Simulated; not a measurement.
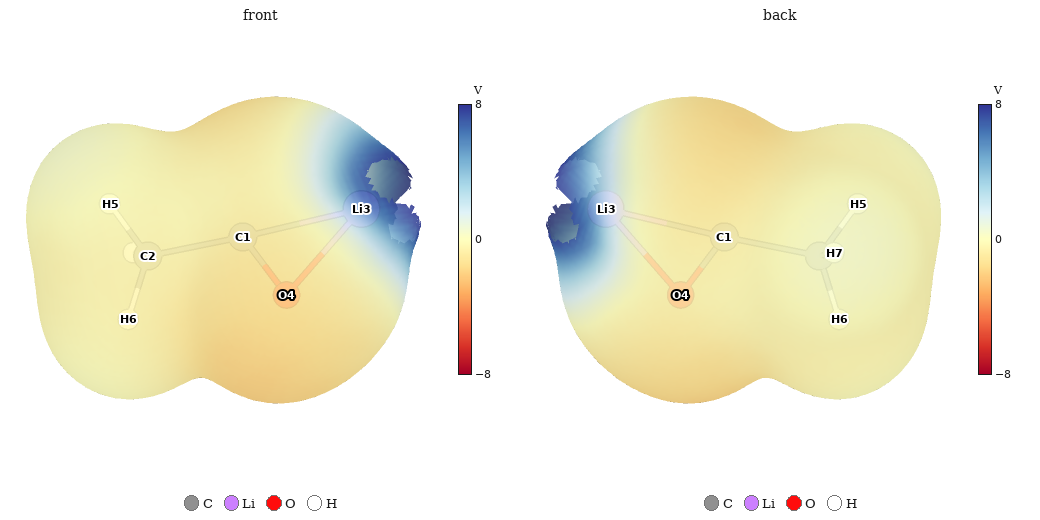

*C2H3LiO. The molecular electrostatic potential painted on the density surface at 0.002 e/bohr³, seen from the front and from behind; red is negative and blue positive.*

Geometry: r2SCAN-D4/def2-TZVP.

Theory: isolated molecule in a Gaussian basis; Kohn-Sham density functional theory, functional PBE0.

```
atom    x (Å)    y (Å)    z (Å)
   C  -1.0237  -1.7867  -0.8570
   C  -0.0403  -2.1400  -1.9354
  Li  -2.2758  -1.4120   0.5007
   O  -1.0967  -0.5652  -0.5456
   H   0.6619  -2.8828  -1.5416
   H   0.5027  -1.2688  -2.3209
   H  -0.5755  -2.6445  -2.7471
```

Where is the surface potential most negative and most positive?

The most negative region (about −2.0 V, or −46 kcal/mol for a unit charge) lies over O4, the most positive (about +7.5 V, or +173 kcal/mol for a unit charge) over Li3. O4 is a likely acceptor of a hydrogen bond.

The run behind this (7 atoms in its input) took 1.9 s of wall time on 2 threads of Arm Neoverse V2. The host was shared, so the time is rough. The program was a development build.
